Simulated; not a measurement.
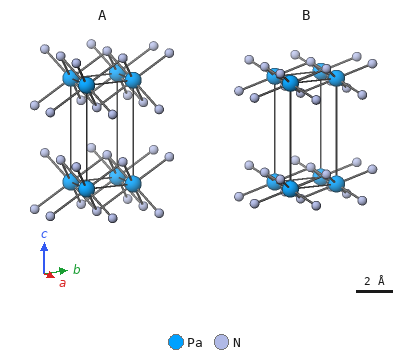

Two geometries of solid PaN$_{2}$ (built on the CdI2 type) (coarse preliminary run), drawn at one scale. One is the start of a relaxation, the other its converged end. A ball-and-stick model of the cell of the calculation, seen slightly off an axis.

Computed with DFT LDA, scalar-relativistic, plane waves, PAW. Settings: plane-wave cutoff 420 eV; k-point mesh 6 × 6 × 4; occupations gaussian; smearing width 0.05 eV; collinear spin; cell relaxed at fixed volume; force threshold 0.04 eV/Å; at most 40 steps.

Which geometry has the lower energy?

Answer. Structure B is the relaxed one. The largest moves relative to the cell, 0.74 Å, are those of N atoms. Pa stays in place. The drawn cell changes at constant volume: a = b 3.650 → 3.616 Å (−0.9 %), c 5.888 → 5.999 Å (+1.9 %). Among the contacts that change: N–Pa 2.577 → 2.226 Å. Among the angles between lasting bonds that change: N–Pa–N 90.2° → 108.6°, N–Pa–N 89.8° → 71.4°, Pa–N–Pa 90.2° → 108.6°. The space group stays P-3m1 (No. 164). After 6 accepted moves (8 points after the start) the energy has fallen by 4.238 eV per cell of the calculation. The largest force component goes from 5.4 to 0.0069 eV/Å. Pressure: −27.54 GPa at the start and −0.32 GPa at the end. The line search rejected the trial step at point 6 of the run, counted from 0. The SCF was repeated once at an unchanged geometry on a basis and grid sized afresh for the cell, which shifted the energy by less than 0.05 meV per cell of the calculation at most. The program noted that the starting moments weren't kept. The run took about 80 core-seconds on a shared host.
